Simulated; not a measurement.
# Scatterers in a linear Ru chain, part 2 of 5

Which defect blocks the current most, and in which spin?

DFT LDA, plane waves, PAW; relaxation of a chain's period (the session's first sound run).

So far. Step 2 (Relaxation of atoms and period): The cell's length comes to 2.138 Å with no moment. That is -21 % against the start, more than a small adjustment.

**3. The perfect wire**

This step: DFT LDA, plane waves, PAW; channels and complex bands of a perfect chain.

At the relaxed period the Bloch states of the perfect chain are found at each energy: those that move forward count the open channels, and those that decay describe how a disturbance dies away inside the wire itself. An energy step of 0.035 eV is under the 0.039 eV that the program asks for its thermal average at 300 K.

Input file input.yaml:

```yaml
crystal:
  lattice:
    - [7.5, 0.0, 0.0]
    - [0.0, 7.5, 0.0]
    - [0.0, 0.0, 2.1384728222]
  atoms:
    - { symbol: Ru, position: [0.5, 0.5, 0.0] }
kpoints:
  mp_grid: { grid: [1, 1, 38] }
scf:
  occupations: { method: fermi_dirac, width: 0.05 }
hamiltonian:
  xc: lda
output:
  transmission:
    e_range: [-2, 2]
    de: 0.035
    kmesh: [1, 1]
    reduced_basis: true
    leads: [[0, 0]]
```

Launch:

```console
dft run input.yaml --threads 4 --pin off --max-ram 8192MiB --backend cpu --events-out ev --progress --plain --runs-dir out
```

Numbers of over 12 decimals in the logs are rounded to 6 here.

The log of the run:

```text
[...]
Crystal: 1 atoms, lattice volume = 120.289 Å³
Basis set: ecut = 420 eV, 2351 PW (Γ)
Bands: 12, of which v1, the nominal top of the filled ones, is band 8 counted from 1 (7 counted from 0)
Symmetry: 16 space group operations
[...]
k-points: 20 of 38
[...]
SCF iter   1: F=—  HF=-5753.567383 eV  |F-HF|=—  |Δ(HF+E_count)|=         —  Δρ=1.35e-2  dr2=1.30e-1  ethr=1.77e-3  ⟨swp⟩=6.2  Hψ=1508  notcnv=0
[...]
SCF iter   8: F=-5753.538500 eV  HF=-5753.538500 eV  |F-HF|=1.21e-9  |Δ(HF+E_count)|=   2.72e-8  Δρ=1.06e-6  dr2=1.48e-9  ethr=6.25e-10  ⟨swp⟩=2.5  Hψ=597  notcnv=0
SCF 1 converged in 8 iterations: F = -5753.538500 eV  dr2 = 1.48e-9
[...]
transmission: 3 of 18 steps passed
transmission: 6 of 18 steps passed
[...]
transmission: 18 of 18 steps passed
SCF converged after 8 iterations
Free energy (F): -5753.538500 eV
[...]
Internal energy: -5753.513636 eV  (E = F + TS)
E sigma→0 (E₀):  -5753.526068 eV
Entropy (-TS):   -0.024863 eV (-24.863 meV/atom)
Fermi energy:    -2.131191 eV
[...]
--- Band table (eV; the first three rows and the last of 20) ---
  k-point 0: bands = [... 4 lower, -8.4071, -3.8072, -3.7994, -3.6059, 0.6153, 0.6153, 0.7562, 0.7562]
  k-point 1: bands = [... 4 lower, -8.3401, -3.7960, -3.7882, -3.5845, 0.2992, 0.2992, 1.0260, 1.0260]
  k-point 2: bands = [... 4 lower, -8.1407, -3.7623, -3.7547, -3.5202, -0.1287, -0.1287, 1.3218, 1.3218]
  k-point 19: bands = [... 4 lower, -6.8191, -6.8191, -1.8560, -1.8552, 0.0041, 4.6535, 8.8737, 8.8737]
--- Transmission ---
  basis      : 497 plane waves across, 3 finite elements along
  points     : 1, standing for a mesh of 1 x 1
  filling    : by the input's occupations and mesh, since the crystals that have channels conduct as metals do. If one of these is a semiconductor, that mesh has misplaced its level
  energies   : 115 from -2.000000 to 1.990000 eV about the Fermi level, 0.035000 eV apart; the leads are filled to 0.000000 eV, and channels, transmission and decay are at -0.005000 eV
  crystal 0  : Ru1, at the sites [0, 0], period 2.1385 Å: whole cells are its period
    offset         : up to 0.0000 Å between an atom of the period and one for which it stands
    filled         : 12.7 meV under the level at which it is neutral
    channels       : 6.000000e0 a spin
    conductance    : 8.2646e14 S/m² at 300 K; may be off by some 0.0 % by where its bands' edges are placed, 0.0 % from the distance to neutral
```

Run time: 6.5 s. Hardware: 4 threads of Arm Neoverse V2, shared host; peak memory 0.41 GiB.

In the SCF lines HF is the Harris–Foulkes energy and dr2 the Hartree energy of the density residual, in eV; the loop may stop once dr2 is under the threshold and the program's other checks hold. Hψ counts applications of the Hamiltonian.

Numbers from this step:

| Quantity | Value |
| --- | --- |
| energy at zero smearing | -5753.5261 eV |
| channels at the energy nearest the Fermi level, one spin | 6 |
| conductance of the lead as this run defines it | 6.000 G₀ |
| band gap | 0 eV |

Table of open channels of the lead, one spin by energy, zero at the Fermi level:

| energy (eV) | open channels of the lead, one spin |
| --- | --- |
| -2.000 | 3 |
| -1.790 | 3 |
| -1.615 | 5 |
| -1.405 | 6 |
| -1.195 | 6 |
| -0.985 | 6 |
| -0.810 | 6 |
| -0.600 | 6 |
| -0.390 | 6 |
| -0.215 | 6 |
| -0.005 | 6 |
| 0.205 | 6 |
| 0.415 | 4 |
| 0.590 | 4 |
| 0.800 | 4 |
| 1.010 | 4 |
| 1.185 | 4 |
| 1.395 | 4 |
| 1.605 | 4 |
| 1.815 | 4 |

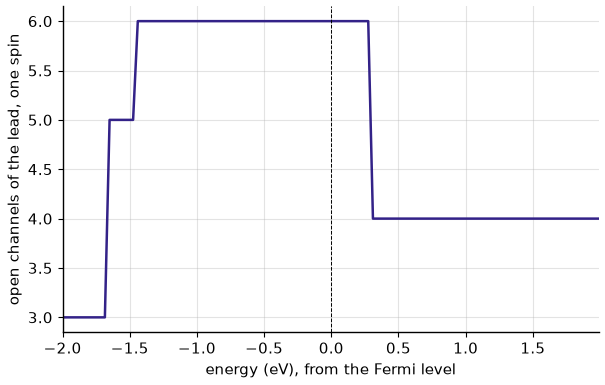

Open channels of the lead, one spin, plotted against energy.

The slowest values at each energy, most degenerate partners merged, listed up to 1.5 1/Å. Table of Im kz of the slowest decaying states by energy, zero at the Fermi level:

| energy (eV) | decay 1 (Å⁻¹) | decay 2 (Å⁻¹) | decay 3 (Å⁻¹) | decay 4 (Å⁻¹) |
| --- | --- | --- | --- | --- |
| -2.000 | 0.386 | 0.407 | 0.413 | 1.28 |
| -1.510 | 0.0993 | 1.23 | 1.31 | 1.44 |
| -0.985 | 1.17 | 1.26 | 1.39 | - |
| -0.495 | 1.11 | 1.21 | 1.34 | - |
| -0.005 | 1.05 | 1.15 | 1.29 | 1.47 |
| 0.485 | 0.272 | 0.273 | 0.992 | 1.09 |
| 1.010 | 0.483 | 0.483 | 0.920 | 1.03 |
| 1.500 | 0.595 | 0.595 | 0.850 | 0.959 |

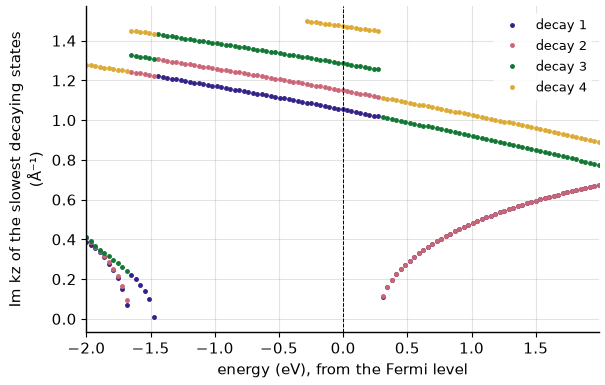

Im kz of the slowest decaying states against energy.

By hand: the program gives 8.2646 × 10^14 S/m² over the cell's cross-section of 56.25 Å² = 5.625 × 10^-19 m², so one cell conducts 4.649 × 10^-4 S. Divided by G0 = 2e²/h = 7.748 × 10^-5 S this is 6.00 G0, a resistance of 2.15 kΩ.

At the computed energy nearest the Fermi level there are 6 channels a spin, and the thermal average gives 6.00 G₀.

**4. Relaxation of the scattering region, 14 atoms, defect CC set into the chain**

This step: DFT LDA, plane waves, PAW; relaxation of a junction in a chain, ends held.

System of this step: linear Ru chain, CC set into the chain. The cell holds 14 atoms: 12 Ru and 2 C. Cell: a = 7.500 Å, b = 7.500 Å, c = 28.434 Å, α = 90.0°, β = 90.0°, γ = 90.0°. Regions: held atoms, 7 atoms (7 Ru); free atoms, 7 atoms (5 Ru and 2 C). Vacuum lies along a and b. The structure's axis is c.

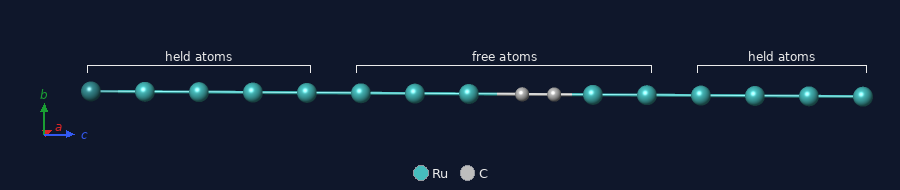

The cell of this step (ruthenium teal, carbon light grey). Some periodic images of atoms are drawn too.

7 atoms at the defect are free to relax, while 7 stay where the perfect chain has them, so that the ends still repeat as a lead.

Input file input.yaml:

```yaml
crystal:
  lattice:
    - [7.5, 0.0, 0.0]
    - [0.0, 7.5, 0.0]
    - [0.0, 0.0, 28.434073866]
  atoms:
    - { symbol: Ru, position: [0.5, 0.5, 0.0] }
    - { symbol: Ru, position: [0.5, 0.5, 0.075208105] }
    - { symbol: Ru, position: [0.5, 0.5, 0.150416211] }
    - { symbol: Ru, position: [0.5, 0.5, 0.225624316] }
    - { symbol: Ru, position: [0.5, 0.5, 0.300832421] }
    - { symbol: Ru, position: [0.5, 0.5, 0.376040527] }
    - { symbol: Ru, position: [0.5, 0.5, 0.451248632] }
    - { symbol: Ru, position: [0.5, 0.5, 0.623959473] }
    - { symbol: Ru, position: [0.5, 0.5, 0.699167579] }
    - { symbol: Ru, position: [0.5, 0.5, 0.774375684] }
    - { symbol: Ru, position: [0.5, 0.5, 0.849583789] }
    - { symbol: Ru, position: [0.5, 0.5, 0.924791895] }
    - { symbol: C, position: [0.5, 0.5, 0.525420205] }
    - { symbol: C, position: [0.5, 0.5, 0.570084927] }
kpoints:
  mp_grid: { grid: [1, 1, 3] }
scf:
  occupations: { method: fermi_dirac, width: 0.05 }
hamiltonian:
  xc: lda
relax:
  constraints: [{ sites: [0, 1, 2, 3, 9, 10, 11] }]
  f_tol: 0.03
  max_steps: 40
```

The log of the run:

```text
[...]
Crystal: 14 atoms, lattice volume = 1599.417 Å³
Basis set: ecut = 420 eV, 31295 PW (Γ)
Bands: 120, of which v1, the nominal top of the filled ones, is band 100 counted from 1 (99 counted from 0)
Symmetry: 8 space group operations
[...]
k-points: 2 of 3 (time reversal used)
[...]
SCF iter   1: F=—  HF=-69522.201771 eV  |F-HF|=—  |Δ(HF+E_count)|=         —  Δρ=1.96e-2  dr2=2.74e1  ethr=1.77e-3  ⟨swp⟩=6.5  Hψ=943  notcnv=0
[...]
SCF iter  11: F=-69521.688770 eV  HF=-69521.688775 eV  |F-HF|=5.43e-6  |Δ(HF+E_count)|=   8.54e-7  Δρ=1.14e-5  dr2=6.07e-6  ethr=1.12e-8  ⟨swp⟩=4.0  Hψ=730  notcnv=0
smearing: bands 99 to 100 share 1.755 electrons (they would hold 2.000 with every lower band full and every higher one empty; bands counted from 0; each is filled to between 0.4282 and 0.4465 of a full level; at each k-point the levels lie within 1.7e-3 eV, against a smearing width of 0.0500 eV). The entropy term TS of this state is 0.3854 eV
SCF 1 converged in 11 iterations: F = -69521.688770 eV  dr2 = 6.07e-6
[...]
relax step   1: F+E_penalty+E_count = -69521.68876993 eV  Δ(F+E_penalty+E_count) = +0.000e0 eV  max|allowed force component| = 1.460e1 eV/Å  Δτ_max = 0.0000 Å  (11 SCF iters, dr2 threshold 2.25e-5 eV, accepted)
[...]
SCF iter   1: F=—  HF=-69523.922876 eV  |F-HF|=—  |Δ(HF+E_count)|=         —  Δρ=1.72e-2  dr2=1.75e1  ethr=3.10e-3  ⟨swp⟩=3.0  Hψ=511  notcnv=0
[...]
SCF iter   9: F=-69523.514710 eV  HF=-69523.514757 eV  |F-HF|=4.64e-5  |Δ(HF+E_count)|=   5.48e-6  Δρ=4.06e-5  dr2=5.35e-5  ethr=5.00e-8  ⟨swp⟩=3.0  Hψ=792  notcnv=0
SCF 2 converged in 9 iterations: F = -69523.514710 eV  dr2 = 5.35e-5
relax step   2: F+E_penalty+E_count = -69523.51471024 eV  Δ(F+E_penalty+E_count) = -1.826e0 eV  max|allowed force component| = 6.759e0 eV/Å  Δτ_max = 0.1954 Å  (9 SCF iters, dr2 threshold 1.00e-4 eV, accepted)
SCF iter   1: F=—  HF=-69524.424496 eV  |F-HF|=—  |Δ(HF+E_count)|=         —  Δρ=1.14e-2  dr2=7.97e0  ethr=3.10e-3  ⟨swp⟩=4.0  Hψ=479  notcnv=0  defer=5
[...]
SCF iter   9: F=-69524.190083 eV  HF=-69524.190123 eV  |F-HF|=3.98e-5  |Δ(HF+E_count)|=   1.18e-6  Δρ=3.59e-5  dr2=4.50e-5  ethr=5.00e-8  ⟨swp⟩=3.0  Hψ=786  notcnv=0
SCF 3 converged in 9 iterations: F = -69524.190083 eV  dr2 = 4.50e-5
[...]
relax step   3: F+E_penalty+E_count = -69524.19008282 eV  Δ(F+E_penalty+E_count) = -6.754e-1 eV  max|allowed force component| = 1.512e0 eV/Å  Δτ_max = 0.1170 Å  (9 SCF iters, dr2 threshold 1.00e-4 eV, accepted)
[...]
relax step   4: F+E_penalty+E_count = -69524.20421210 eV  Δ(F+E_penalty+E_count) = -1.413e-2 eV  max|allowed force component| = 1.428e0 eV/Å  Δτ_max = 0.0278 Å  (7 SCF iters, dr2 threshold 1.00e-4 eV, accepted)
[...]
relax step   5: F+E_penalty+E_count = -69524.22801411 eV  Δ(F+E_penalty+E_count) = -2.380e-2 eV  max|allowed force component| = 3.223e-1 eV/Å  Δτ_max = 0.0333 Å  (7 SCF iters, dr2 threshold 1.00e-4 eV, accepted)
[...]
relax step   6: F+E_penalty+E_count = -69524.22994168 eV  Δ(F+E_penalty+E_count) = -1.928e-3 eV  max|allowed force component| = 1.376e-2 eV/Å  Δτ_max = 0.0075 Å  (7 SCF iters, dr2 threshold 6.49e-6 eV, accepted)
[...]
SCF iter   4: F=-69524.229943 eV  HF=-69524.229943 eV  |F-HF|=3.60e-8  |Δ(HF+E_count)|=   6.03e-8  Δρ=1.17e-6  dr2=4.19e-8  ethr=5.00e-11  ⟨swp⟩=3.5  Hψ=1011  notcnv=0
SCF 7 converged in 4 iterations: F = -69524.229943 eV  dr2 = 4.19e-8
relax step   7: F+E_penalty+E_count = -69524.22994339 eV  Δ(F+E_penalty+E_count) = -1.715e-6 eV  max|allowed force component| = 1.386e-2 eV/Å  Δτ_max = 0.0000 Å  (4 SCF iters, accepted)
NSCF: frozen V_eff on 2 k-points
the band table was solved once a step of the walk had ended and its energy, with any forces and stress, was formed, with the checks that follow a solve (1040 applications of the Hamiltonian). They found nothing against the state; the energy, forces and stress were not computed again (output.eigenvalues in the input reference)
SCF converged after 4 iterations
Free energy (F): -69524.229943 eV
[...]
Internal energy: -69523.832373 eV  (E = F + TS)
E sigma→0 (E₀):  -69524.031158 eV
Entropy (-TS):   -0.397570 eV (-28.398 meV/atom)
Fermi energy:    -2.294070 eV
[...]
--- Forces (eV/Å), atoms counted from 1 ---
  atom   1  Ru    -0.00000000     0.00000000    -0.55141559
  atom   2  Ru    -0.00000000     0.00000000     0.53150490
  atom   3  Ru     0.00000000     0.00000000    -0.21905421
  atom   4  Ru     0.00000000     0.00000000    -0.34498679
  atom   5  Ru     0.00000000     0.00000000     0.00795112
  atom   6  Ru    -0.00000000     0.00000000    -0.00032870
  atom   7  Ru    -0.00000000     0.00000000     0.00375810
  atom   8  Ru    -0.00000000     0.00000000     0.01386471
  atom   9  Ru    -0.00000000     0.00000000    -0.01228641
  atom  10  Ru    -0.00000000     0.00000000     0.27048007
  atom  11  Ru     0.00000000     0.00000000     0.13573651
  atom  12  Ru    -0.00000000     0.00000000     0.16785131
  atom  13  C      0.00000000     0.00000000     0.00055299
  atom  14  C      0.00000000     0.00000000    -0.00364303
  max |Σ_I F_I| component: 1.50e-5 eV/Å
--- Band table (eV) ---
  k-point 0: bands = [... 96 lower, -2.4653, -2.4630, -2.2961, -2.2946, -2.2493, -2.2021, -2.1714, -2.1701, ... 16 higher]
  k-point 1: bands = [... 96 lower, -2.4637, -2.4615, -2.3188, -2.2977, -2.2960, -2.2221, -2.2221, -2.1705, ... 16 higher]
--- Relaxed structure (7 steps of the walk, 7 accepted, 0 SCFs on fresh bases) ---
  F+E_penalty+E_count = -69524.22994339 eV   max|allowed force component| = 1.386e-2 eV/Å
  atoms:
    - { symbol: Ru, position: [0.5, 0.5, 0.0] }
    - { symbol: Ru, position: [0.5, 0.5, 0.075208105] }
    - { symbol: Ru, position: [0.5, 0.5, 0.150416211] }
    - { symbol: Ru, position: [0.5, 0.5, 0.225624316] }
    - { symbol: Ru, position: [0.5, 0.5, 0.300161] }
    - { symbol: Ru, position: [0.5, 0.5, 0.376541] }
    - { symbol: Ru, position: [0.5, 0.5, 0.448091] }
    - { symbol: Ru, position: [0.5, 0.5, 0.626653] }
    - { symbol: Ru, position: [0.5, 0.5, 0.698239] }
    - { symbol: Ru, position: [0.5, 0.5, 0.774375684] }
    - { symbol: Ru, position: [0.5, 0.5, 0.849584] }
    - { symbol: Ru, position: [0.5, 0.5, 0.924791895] }
    - { symbol: C, position: [0.5, 0.5, 0.515275] }
    - { symbol: C, position: [0.5, 0.5, 0.559445] }
```

Elapsed: 46 s, on 4 threads; peak memory 1.9 GiB; 3 min of CPU time.

Relaxation path:

| step | energy less that of the first step (eV) | largest force component (eV/Å) |
| --- | --- | --- |
| 1 | 0.0000 | 14.6042 |
| 2 | -1.8259 | 6.7592 |
| 3 | -2.5013 | 1.5122 |
| 4 | -2.5154 | 1.4285 |
| 5 | -2.5392 | 0.3223 |
| 6 | -2.5412 | 0.0138 |
| 7 | -2.5412 | 0.0139 |

Forces are held to the 8 operations that the run works with; a distortion that breaks them can't arise in this run.

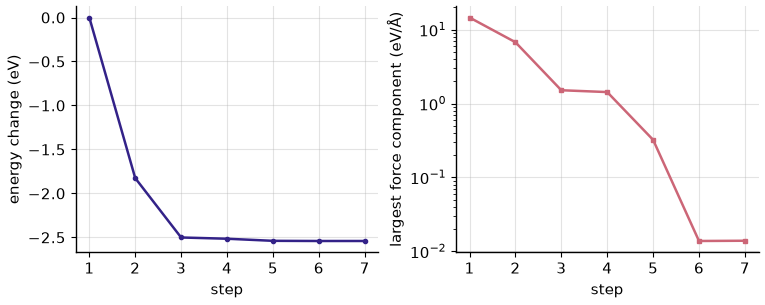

Energy and largest force along the relaxation.

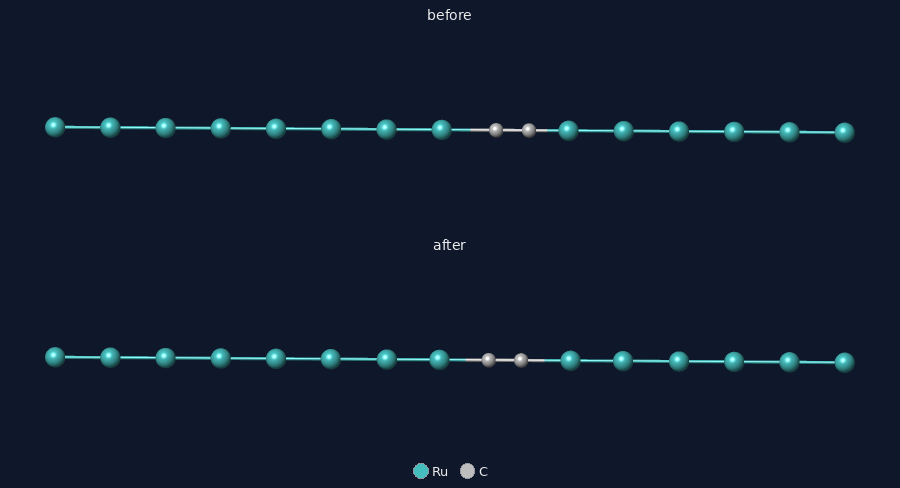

The structure before and after the relaxation, drawn at the same scale.

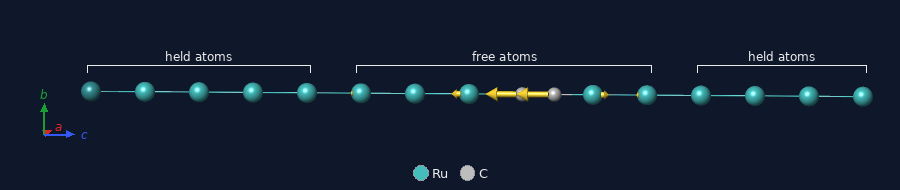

Displacements in the relaxation, exaggerated; the longest in the cell stands for 0.30 Å. Some periodic images of atoms are drawn too.

The atoms that moved most (Å):

| atom | dx | dy | dz | length |
| --- | --- | --- | --- | --- |
| C14 | 0.000 | 0.000 | -0.303 | 0.303 |
| C13 | 0.000 | 0.000 | -0.288 | 0.288 |
| Ru7 | 0.000 | 0.000 | -0.090 | 0.090 |
| Ru8 | 0.000 | 0.000 | 0.077 | 0.077 |
| Ru9 | 0.000 | 0.000 | -0.026 | 0.026 |
| Ru5 | 0.000 | 0.000 | -0.019 | 0.019 |
| Ru6 | 0.000 | 0.000 | 0.014 | 0.014 |

This step gave:

```yaml
energy_at_zero_smearing: -69524.0312 eV
```

The largest force component on a free atom ends at 0.014 eV/Å, under the limit of 0.03. The first C ends nearest to C at 1.26 Å and Ru at 1.91 Å.

(Part 2 of 5 ends here.)

[Logs are printed without paths, hosts, clocks, repeated set-up lines and the standing remarks that a program may print on its own settings, such as how far it seeks lower states.]

[Hosts, paths, dates, database ids (printed as entryN), source tags and the programs' standing remarks are cut or masked in the printed files.]
